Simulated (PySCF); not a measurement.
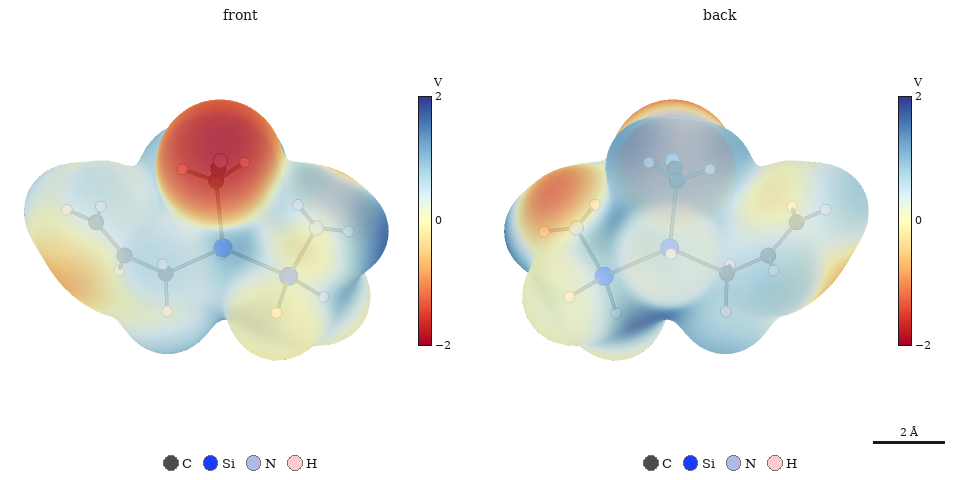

*C₅H₁₂N₂Si₂. The electrostatic potential painted on the density surface at 0.002 e/bohr³, seen from the front and from behind; the colour scale runs from red (negative) to blue (positive).*

Geometry: GFN2-xTB.

Level of theory: PBE0/pcSseg-1, SCF density, gas phase, non-relativistic (PySCF).

The calculation's input:

```
{"job": {"kind": "nmr", "xc": "PBE0", "basis": "pcSseg-1"}, "charge": 0, "multiplicity": 1}
C      2.873127     1.345595    -0.879464
C      2.451849     0.105904    -1.060687
C      1.063967    -0.264915    -1.443994
Si     0.068038    -0.901306     0.070256
C      0.095536     0.576049     1.326028
C     -0.714123     1.638481     0.839272
N     -1.391355     2.456916     0.407765
Si    -2.086606    -1.540612    -0.483380
N     -3.124904    -0.560620     0.477000
H      3.883182     1.570711    -0.581685
H      2.221595     2.190608    -1.035408
H      3.124762    -0.725464    -0.893132
H      1.087778    -1.043281    -2.207320
H      0.552447     0.601040    -1.867793
H      0.904404    -1.913358     0.748442
H     -0.292984     0.257773     2.293457
H      1.115375     0.939530     1.460636
H     -2.416740    -2.909396    -0.073760
H     -2.319249    -1.477803    -1.940850
H     -2.994781     0.439905     0.474734
H     -4.110238    -0.768814     0.504156
```

Launched as:

```sh
OMP_NUM_THREADS=1 python probes_run.py task.json out
```

> Where is the surface potential most negative and most positive?

The most negative region (about −1.8 V, or −42 kcal/mol for a unit charge) lies over N7, the most positive (about +1.6 V, or +37 kcal/mol for a unit charge) over Si4, Si8 and H21. N7 is a likely acceptor of a hydrogen bond.

> What dipole moment does the calculation give?

Its dipole moment is 2.75 D.

The PBE0/pcSseg-1 NMR shielding run behind this (21 atoms in its input) took 1.7 min (wall time) on one thread of Arm Neoverse N1, with a peak memory of 1.1 GiB. The host was shared with other jobs, which can slow a run.
